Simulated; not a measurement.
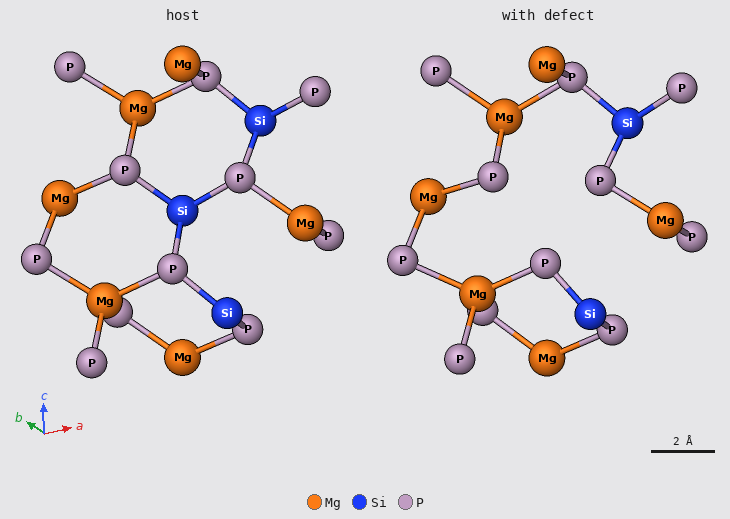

Left: perfect MgSiP2. Right: the same region with one point defect, after relaxing the atoms in a supercell of 64 sites. Style: ball-and-stick. Shown: the atoms within 6.0 Å of one point, in a slice 4.2 Å thick across the line of sight, from a free direction.

These are results of an electronic-structure code, DFT, PBEsol, PAW, plane waves, not measurements. Set-up: plane-wave cutoff 420 eV; k-point mesh 1 × 1 × 1; mesh shifted by (0.25, 0.25, 0.25); no spin polarisation. Fermi-Dirac smearing of 0.01 eV. A uniform background neutralises the charged cell. The axes drawn are those of the host's conventional cell.

What kind of defect was made?

A silicon atom is taken out (a vacancy).

The charge state of the cell is −4.

How does the lattice respond?

Around the empty Si site the host had 4 P at 2.25 Å; after relaxation the nearest atoms are 4 P at 2.01 to 2.08 Å. Of the host's atoms, a magnesium atom moves furthest from its site, by 0.34 Å.

Limits of the set-up: the cell is charged, on a uniform background, and energies carry no finite-size correction.

The run behind this (63 atoms in its input, 3 SCF iterations) took 66 s on 7 threads of Arm Neoverse V2. Launch command: `dft run in.yaml --threads 7 --pin off --max-ram 13300MiB --runs-dir r --events-out ev --progress --plain`. The machine was shared with other jobs. The program was a development build.
